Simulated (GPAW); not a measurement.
**1T-NiCl2 monolayer in an electric field**

Aim: the dipole that a field along the normal induces in 1T-NiCl2 monolayer.

Program: GPAW 26.7.0. Level of theory: GPAW, PAW setups; layer in a repeated cell with vacuum, relaxation of atoms and in-plane cell, in the first sound run; inputs show where later runs differ. Results are calculated unless marked as measured.

### Step 1. The structure

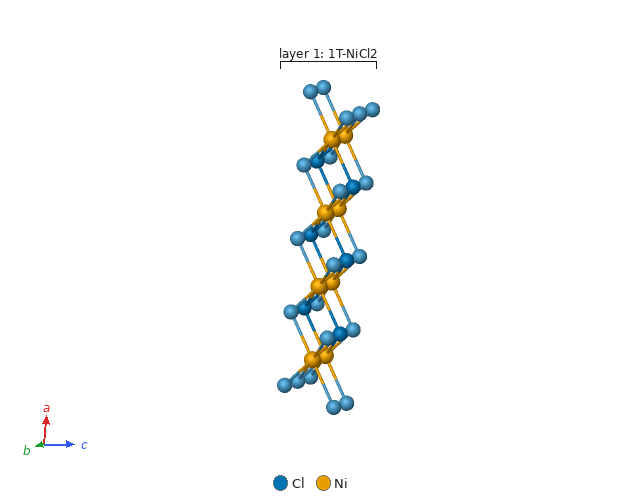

Start, viewed from the side, with the c axis across the page; chlorine blue, nickel orange. 3×1×1 cells are drawn. Some periodic images of atoms are drawn too.

The cell holds 3 atoms: 2 Cl and 1 Ni. Its edges and angles: a = 3.500 Å, b = 3.500 Å, c = 19.829 Å, α = 90.0°, β = 90.0°, γ = 120.0°. Vacuum lies along c.

### Step 2. Relaxation

Forces are removed first; all later runs use this geometry.

The input, run.py:

```python
import json
import numpy as np
from ase import Atoms
from ase.filters import FrechetCellFilter
from ase.optimize import BFGS
from gpaw import GPAW, PW

slab = Atoms(
    ['Cl', 'Ni', 'Cl'],
    positions=[
        [1.75000, 1.01036, 9.00000],
        [0.00000, 0.00000, 9.91443],
        [-0.00000, 2.02073, 10.82887]],
    cell=[[3.5, 0.0, 0.0], [-1.75, 3.03109, 0.0], [0.0, 0.0, 19.8289]],
    pbc=[True, True, True],
    magmoms=[0.0, 2.0, 0.0])

slab.calc = GPAW(mode=PW(600), xc='PBE', kpts={'size': (9, 9, 1), 'gamma': True},
                 occupations={'name': 'fermi-dirac', 'width': 0.05}, nbands='160%',
                 convergence={'density': 1e-05}, maxiter=200,
                 symmetry={'tolerance': 1e-3}, txt='slab.txt')
result = {}
# The in-plane cell is free; stress needs a cell that repeats along all three vectors
path = []
opt = BFGS(FrechetCellFilter(slab, mask=[1, 1, 0, 0, 0, 1]), maxstep=0.2)
opt.attach(lambda: path.append((slab.get_potential_energy(), slab.positions.tolist(), slab.get_forces().tolist())))
result['relaxed'] = bool(opt.run(fmax=0.02, steps=45))
result['path'] = path
result['cell'] = slab.cell.tolist()
print('in-plane lattice', slab.cell.cellpar().round(4)[[0, 1, 5]])
energy = slab.get_potential_energy()
fermi = slab.calc.get_fermi_level()
v = slab.calc.get_electrostatic_potential().mean((0, 1)) - fermi
n = slab.calc.get_pseudo_density().mean((0, 1))
L = slab.cell[2, 2]
z = np.arange(len(v)) * L / len(v)
low, high = slab.positions[:, 2].min(), slab.positions[:, 2].max()
below, above = np.interp([low - 6.8, high + 6.8], z, v)
slopes = [np.interp(x, z, np.gradient(v, z)) for x in (low - 6.8, high + 6.8)]
eps = np.array([[slab.calc.get_eigenvalues(k, s) for k in range(len(slab.calc.get_ibz_k_points()))]
                for s in range(slab.calc.get_number_of_spins())]) - fermi
top, bottom = eps[eps < 0].max(), eps[eps > 0].min()
dipole = slab.get_dipole_moment()[2]
print(f'energy {energy:.4f} eV, Fermi level {fermi:.4f} eV, dipole {dipole:.5f} e A')
print(f'potential 6.8 A off the faces, from the Fermi level: lower {below:.4f} eV, upper {above:.4f} eV')
print(f'slope of the potential there: lower {slopes[0]:.5f}, upper {slopes[1]:.5f} eV/A')
print(f'nearest levels on the mesh: {top:.4f} and {bottom:.4f} eV')
print('magnetic moment', round(slab.get_magnetic_moment(), 3))
result.update(energy=energy, fermi=fermi, dipole=dipole, below=below, above=above, slopes=slopes, edges=[top, bottom],
              z=z.tolist(), v=v.tolist(), n=n.tolist(), positions=slab.positions.tolist(),
              forces=slab.get_forces(apply_constraint=False).tolist(), moments=slab.get_magnetic_moments().tolist())
json.dump(result, open('result.json', 'w'))
```

Launch:

```
> OMP_NUM_THREADS=1 OPENBLAS_NUM_THREADS=1 python run.py
```

The program printed:

```text
Step          Energy          fmax
BFGS:    0      -11.120878        4.578755
BFGS:    1      -11.812417        3.253636
BFGS:    2      -12.548084        1.091640
BFGS:    3      -12.632849        0.488301
BFGS:    4      -12.654755        0.530528
BFGS:    5      -12.672195        0.570660
BFGS:    6      -12.702432        0.516027
BFGS:    7      -12.729632        0.318057
BFGS:    8      -12.743275        0.140129
BFGS:    9      -12.745570        0.023250
BFGS:   10      -12.745771        0.002076
in-plane lattice [  3.4983   3.4983 120.    ]
energy -12.7458 eV, Fermi level -3.2868 eV, dipole -0.00029 e A
potential 6.8 A off the faces, from the Fermi level: lower 6.0372 eV, upper 6.0382 eV
slope of the potential there: lower -0.00026, upper -0.00027 eV/A
nearest levels on the mesh: -0.5790 and 0.6459 eV
magnetic moment 2.0
```

Run time: 14 min. Hardware: 1 thread of Arm Neoverse V2, shared host; peak memory 0.63 GiB.

Numbers from this step:

```yaml
dipole_along_the_normal: -2.88e-4 e·Å
levels_nearest_the_fermi_level_on_the_mesh: -0.5790, 0.6459 eV from the Fermi level
site_moments: 0.1334, 1.489, 0.1334 μB
sum_of_the_site_moments: 1.756 μB
```

The electrostatic potential energy of an electron (without an applied field's), less the Fermi level, planar mean by z:

```
z (Å)  electrostatic potential energy of an electron (without an applied field's), less the Fermi level, planar mean (eV)
    0                                                                                                                6.04
    2                                                                                                                6.04
    4                                                                                                                6.04
    6                                                                                                                6.03
    8                                                                                                               0.480
   10                                                                                                               -8.08
   12                                                                                                                2.87
   14                                                                                                                6.04
   16                                                                                                                6.04
   18                                                                                                                6.04
```

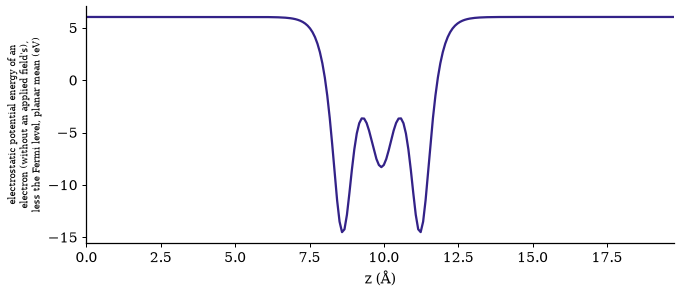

Electrostatic potential energy of an electron (without an applied field's), less the Fermi level, planar mean against z.

The pseudo valence density, planar mean by z:

```
z (Å)  pseudo valence density, planar mean (e/Å³)
    5                                      1.6e-5
    6                                      4.3e-4
    7                                      0.0124
    8                                       0.291
    9                                       0.495
   10                                        1.84
   11                                       0.484
   12                                       0.191
   13                                     0.00689
   14                                      2.4e-4
   15                                      9.4e-6
```

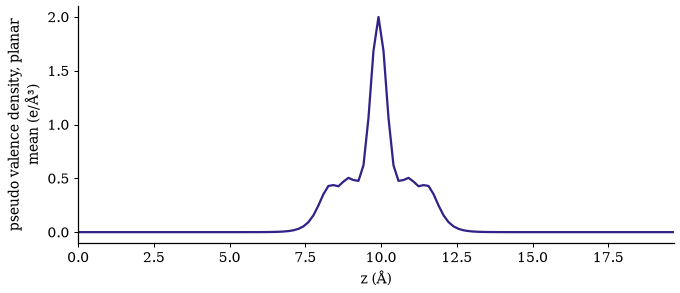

Pseudo valence density, planar mean, plotted against z.

Site moment by atom:

```
atom  site moment (μB)
 Cl1              0.13
 Ni2              1.49
 Cl3              0.13
```

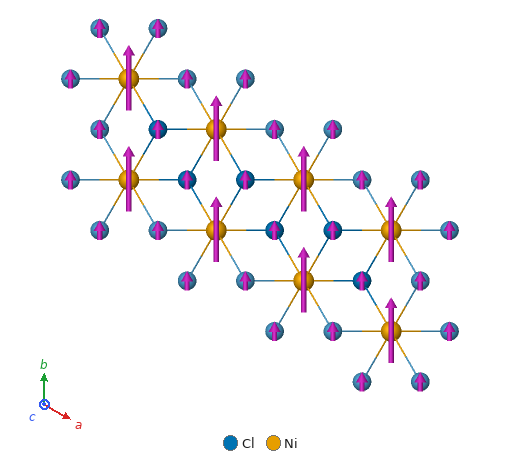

Site moment as arrows, the longest 1.49 μB. Up and down stand for the sign. Arrows give size and sign along the axis of quantisation, drawn up and down the page. Each arrow also spans its atom, so small moments look longer than they are. 3×1×1 cells are drawn. Some periodic images of atoms are drawn too.

The relaxation lowered the energy of the cell by 1.62 eV (energies extrapolated to zero smearing; the optimiser's log prints free energies). The largest force left on a free atom is 4.5e-4 eV/Å.

### Step 3. Plane waves, PBE

With the geometry fixed, the planar mean of the potential gives the vacuum level on each side.

This step: GPAW, PAW setups; slab in vacuum (GPAW 26.7.0).

The cell differs from the one that the last finished run ended in (c 19.829 → 20.622 Å).

run.py: that of step 2 with these lines changed.

```diff
@@ -3,4 +3,2 @@
 from ase import Atoms
-from ase.filters import FrechetCellFilter
-from ase.optimize import BFGS
 from gpaw import GPAW, PW
@@ -10,22 +8,15 @@
     positions=[
-        [1.75000, 1.01036, 9.00000],
-        [0.00000, 0.00000, 9.91443],
-        [-0.00000, 2.02073, 10.82887]],
-    cell=[[3.5, 0.0, 0.0], [-1.75, 3.03109, 0.0], [0.0, 0.0, 19.8289]],
-    pbc=[True, True, True],
+        [1.74914, 1.00986, 9.00000],
+        [0.00000, -0.00000, 10.31107],
+        [-0.00000, 2.01974, 11.62214]],
+    cell=[[3.49828, -0.0, 0.0], [-1.74914, 3.0296, 0.0], [0.0, 0.0, 20.6221]],
+    pbc=[True, True, False],
     magmoms=[0.0, 2.0, 0.0])
 
-slab.calc = GPAW(mode=PW(600), xc='PBE', kpts={'size': (9, 9, 1), 'gamma': True},
+slab.calc = GPAW(mode=PW(400), xc='PBE', kpts={'size': (9, 9, 1), 'gamma': True},
                  occupations={'name': 'fermi-dirac', 'width': 0.05}, nbands='160%',
                  convergence={'density': 1e-05}, maxiter=200,
+                 poissonsolver={'dipolelayer': 'xy'},
                  symmetry={'tolerance': 1e-3}, txt='slab.txt')
 result = {}
-# The in-plane cell is free; stress needs a cell that repeats along all three vectors
-path = []
-opt = BFGS(FrechetCellFilter(slab, mask=[1, 1, 0, 0, 0, 1]), maxstep=0.2)
-opt.attach(lambda: path.append((slab.get_potential_energy(), slab.positions.tolist(), slab.get_forces().tolist())))
-result['relaxed'] = bool(opt.run(fmax=0.02, steps=45))
-result['path'] = path
-result['cell'] = slab.cell.tolist()
-print('in-plane lattice', slab.cell.cellpar().round(4)[[0, 1, 5]])
 energy = slab.get_potential_energy()
```

The program printed:

```text
energy -12.6452 eV, Fermi level -3.3905 eV, dipole 0.00040 e A
potential 6.8 A off the faces, from the Fermi level: lower 6.0396 eV, upper 6.0331 eV
slope of the potential there: lower -0.00001, upper 0.00001 eV/A
nearest levels on the mesh: -0.5792 and 0.6461 eV
magnetic moment 2.0
```

Run time: 55 s. Hardware: 1 thread; peak memory 0.27 GiB.

This step gave:

```
dipole along the normal                    : 4.03e-4 e·Å
levels nearest the Fermi level on the mesh : -0.5792, 0.6461 eV from the Fermi level
upper work function                        : 6.033 eV
lower work function                        : 6.040 eV
site moments                               : 0.1321, 1.489, 0.1321 μB
upper ionisation energy                    : 6.612 eV
sum of the site moments                    : 1.753 μB
```

Table of electrostatic potential energy of an electron (without an applied field's), less the Fermi level, planar mean by z:

```
z (Å)  electrostatic potential energy of an electron (without an applied field's), less the Fermi level, planar mean (eV)
    0                                                                                                                6.04
    2                                                                                                                6.04
    4                                                                                                                6.04
    6                                                                                                                6.04
    8                                                                                                                4.55
   10                                                                                                               -5.96
   12                                                                                                               -5.02
   14                                                                                                                6.02
   16                                                                                                                6.03
   18                                                                                                                6.03
   20                                                                                                                6.03
```

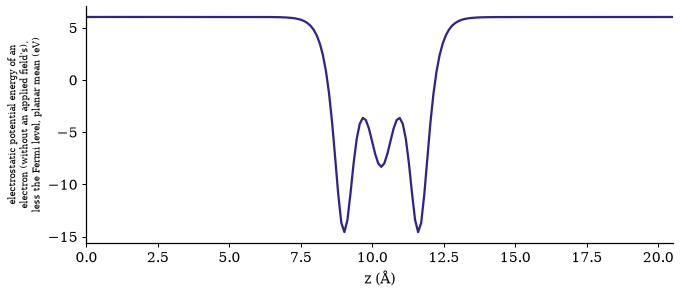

Electrostatic potential energy of an electron (without an applied field's), less the Fermi level, planar mean against z.

Pseudo valence density, planar mean against z:

```
z (Å)  pseudo valence density, planar mean (e/Å³)
    6                                      1.1e-4
    7                                     0.00329
    8                                      0.0974
    9                                       0.431
   10                                        1.17
   11                                       0.483
   12                                       0.410
   13                                      0.0277
   14                                      9.0e-4
   15                                      3.3e-5
```

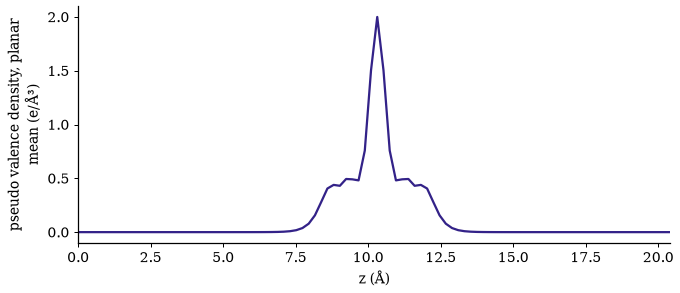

Pseudo valence density, planar mean, plotted against z.

The layer is gapped, so the Fermi level lies somewhere inside the gap, set by smearing and numerics, and these work functions are no property of the material; the band edges below the vacuum level are. The potential is flat to 8.9e-6 eV/Å where it is read, so the vacuum is wide enough.

### Step 4. Field on

A uniform field along the normal polarises the slab; the atoms stay fixed, so this is the electronic response alone.

run.py: that of step 3 with these lines changed.

```diff
@@ -4,2 +4,3 @@
 from gpaw import GPAW, PW
+from gpaw.external import ConstantElectricField
 
@@ -19,2 +20,3 @@
                  poissonsolver={'dipolelayer': 'xy'},
+                 external=ConstantElectricField(-0.2, [0, 0, 1]),
                  symmetry={'tolerance': 1e-3}, txt='slab.txt')
```

The program printed:

```text
energy -12.6494 eV, Fermi level -3.3916 eV, dipole -0.04745 e A
potential 6.8 A off the faces, from the Fermi level: lower 5.6328 eV, upper 6.4429 eV
slope of the potential there: lower -0.00001, upper 0.00001 eV/A
nearest levels on the mesh: -0.5778 and 0.6426 eV
magnetic moment 2.0
```

It took 3.6 min on 1 thread; peak memory 0.38 GiB.

Numbers from this step:

| Item | Value |
| --- | --- |
| dipole along the normal | -0.04745 e·Å |
| levels nearest the Fermi level on the mesh | -0.5778, 0.6426 eV from the Fermi level |
| site moments | 0.1344, 1.489, 0.1298 μB |
| potential below the slab, the applied field's own ramp left out | 5.633 eV from the Fermi level |
| potential above the slab, the applied field's own ramp left out | 6.443 eV from the Fermi level |

The electrostatic potential energy of an electron (without an applied field's), less the Fermi level, planar mean by z:

```
z (Å)  electrostatic potential energy of an electron (without an applied field's), less the Fermi level, planar mean (eV)
    0                                                                                                                6.04
    2                                                                                                                5.63
    4                                                                                                                5.63
    6                                                                                                                5.63
    8                                                                                                                4.18
   10                                                                                                               -6.01
   12                                                                                                               -4.73
   14                                                                                                                6.43
   16                                                                                                                6.44
   18                                                                                                                6.44
   20                                                                                                                6.44
```

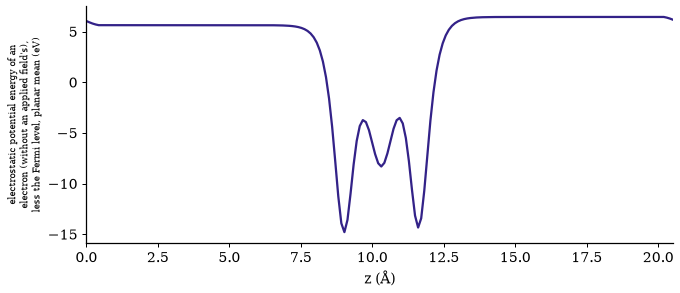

Electrostatic potential energy of an electron (without an applied field's), less the Fermi level, planar mean, plotted against z.

Force by atom:

```
atom  x (eV/Å)  y (eV/Å)  z (eV/Å)    size
 Cl1    0.0000   -0.0043    0.0249  0.0253
 Ni2    0.0000   -0.0001   -0.0527  0.0527
 Cl3    0.0000    0.0043    0.0278  0.0281
```

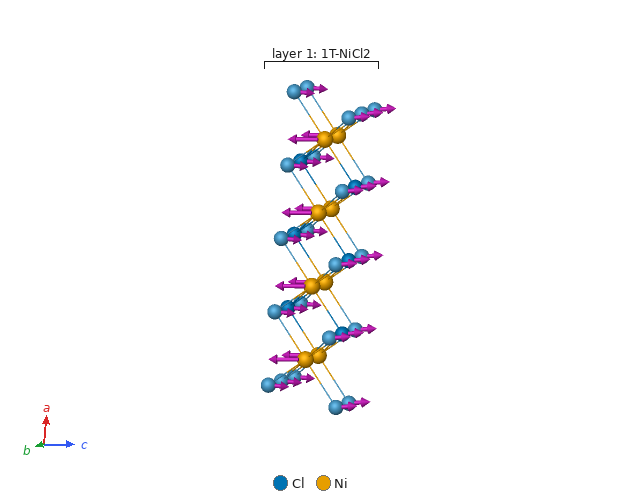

Force as arrows, the longest 0.0527 eV/Å. 3×1×1 cells are drawn. Some periodic images of atoms are drawn too.

The dipole is now -0.0474 e Å, against 4.0e-4 in the run without a field.

### Step 5. Field on

run.py: that of step 4 with these lines changed.

```diff
@@ -20,3 +20,3 @@
                  poissonsolver={'dipolelayer': 'xy'},
-                 external=ConstantElectricField(-0.2, [0, 0, 1]),
+                 external=ConstantElectricField(-0.1, [0, 0, 1]),
                  symmetry={'tolerance': 1e-3}, txt='slab.txt')
```

The program printed:

```text
energy -12.6458 eV, Fermi level -3.3908 eV, dipole -0.02372 e A
potential 6.8 A off the faces, from the Fermi level: lower 5.8343 eV, upper 6.2393 eV
slope of the potential there: lower -0.00001, upper 0.00001 eV/A
nearest levels on the mesh: -0.5780 and 0.6427 eV
magnetic moment 2.0
```

Wall time 3.6 min (1 thread); peak memory 0.39 GiB.

This step gave:

* dipole along the normal: -0.02372 e·Å
* levels nearest the Fermi level on the mesh: -0.5780, 0.6427 eV from the Fermi level
* site moments: 0.1332, 1.489, 0.1310 μB
* potential below the slab, the applied field's own ramp left out: 5.834 eV from the Fermi level
* potential above the slab, the applied field's own ramp left out: 6.239 eV from the Fermi level

The electrostatic potential energy of an electron (without an applied field's), less the Fermi level, planar mean by z:

```
z (Å)  electrostatic potential energy of an electron (without an applied field's), less the Fermi level, planar mean (eV)
    0                                                                                                                6.04
    2                                                                                                                5.83
    4                                                                                                                5.83
    6                                                                                                                5.83
    8                                                                                                                4.36
   10                                                                                                               -5.99
   12                                                                                                               -4.87
   14                                                                                                                6.22
   16                                                                                                                6.24
   18                                                                                                                6.24
   20                                                                                                                6.24
```

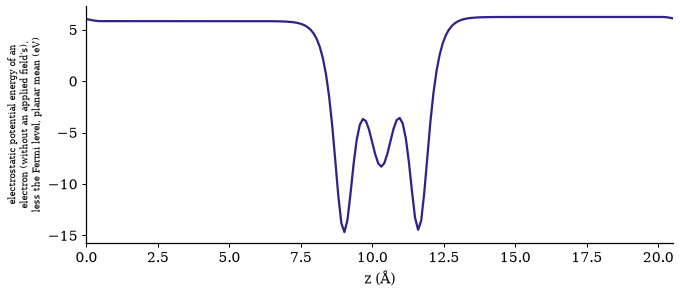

Electrostatic potential energy of an electron (without an applied field's), less the Fermi level, planar mean against z.

The dipole is now -0.0237 e Å, against 4.0e-4 in the run without a field.

### Step 6. In a field

run.py: that of step 5 with these lines changed.

```diff
@@ -20,3 +20,3 @@
                  poissonsolver={'dipolelayer': 'xy'},
-                 external=ConstantElectricField(-0.1, [0, 0, 1]),
+                 external=ConstantElectricField(-0.05, [0, 0, 1]),
                  symmetry={'tolerance': 1e-3}, txt='slab.txt')
```

The program printed:

```text
energy -12.6450 eV, Fermi level -3.3907 eV, dipole -0.01186 e A
potential 6.8 A off the faces, from the Fermi level: lower 5.9353 eV, upper 6.1378 eV
slope of the potential there: lower -0.00001, upper 0.00001 eV/A
nearest levels on the mesh: -0.5780 and 0.6428 eV
magnetic moment 2.0
```

The job ended after 3.6 min (1 thread; peak memory 0.39 GiB).

### Step 7. In a field

run.py: that of step 6 with these lines changed.

```diff
@@ -20,3 +20,3 @@
                  poissonsolver={'dipolelayer': 'xy'},
-                 external=ConstantElectricField(-0.05, [0, 0, 1]),
+                 external=ConstantElectricField(0.05, [0, 0, 1]),
                  symmetry={'tolerance': 1e-3}, txt='slab.txt')
```

The program printed:

```text
energy -12.6450 eV, Fermi level -3.3907 eV, dipole 0.01186 e A
potential 6.8 A off the faces, from the Fermi level: lower 6.1378 eV, upper 5.9353 eV
slope of the potential there: lower -0.00001, upper 0.00001 eV/A
nearest levels on the mesh: -0.5780 and 0.6428 eV
magnetic moment 2.0
```

It took 3.4 min on 1 thread; peak memory 0.38 GiB.

[end of part 1 of 2]

[Logs are printed without paths, hosts, clocks, repeated set-up lines and the standing remarks that a program may print on its own settings, such as how far it seeks lower states.]

[Hosts, paths, dates, database ids (printed as entryN), source tags and the programs' standing remarks are cut or masked in the printed files.]
